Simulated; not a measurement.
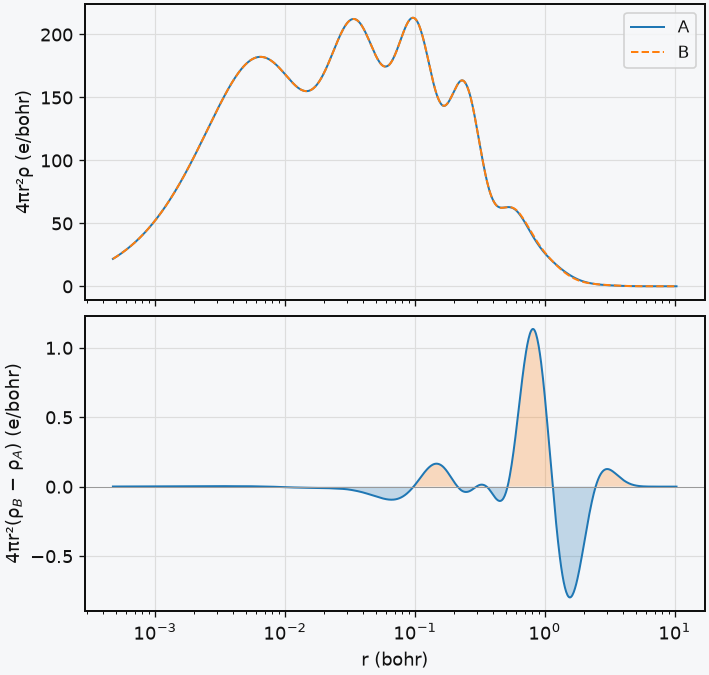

The seaborgium ion Sg³⁺ was computed in two configurations: [Rn] 5f13 6d3 7p1 (open shells shared over both j by 2j + 1); [Rn] 5f14 6d1 7s1 7p1 (open shells shared over both j by 2j + 1). The calculation used the in-house radial solver at this level: Dirac Kohn-Sham, BLYP, spin-unpolarised, spherical densities, finite nucleus.

The plot shows both radial densities and the radial density of run B less that of run A; on the logarithmic r axis, areas aren't charges.

Assign A and B and describe the change of the density.

Answer. A is [Rn] 5f13 6d3 7p1 (open shells shared over both j by 2j + 1); B is [Rn] 5f14 6d1 7s1 7p1 (open shells shared over both j by 2j + 1). B holds 0.61 electrons more than A where the difference is positive (most at r = 0.81 bohr) and 0.61 electrons fewer where it is negative (most at r = 1.6 bohr), with no net change. The energy of B less that of A is −30.9 eV.

Run times: of two timed runs behind this, the shorter took 0.22 s of wall time and the longer 0.25 s, on one thread (processor not recorded).
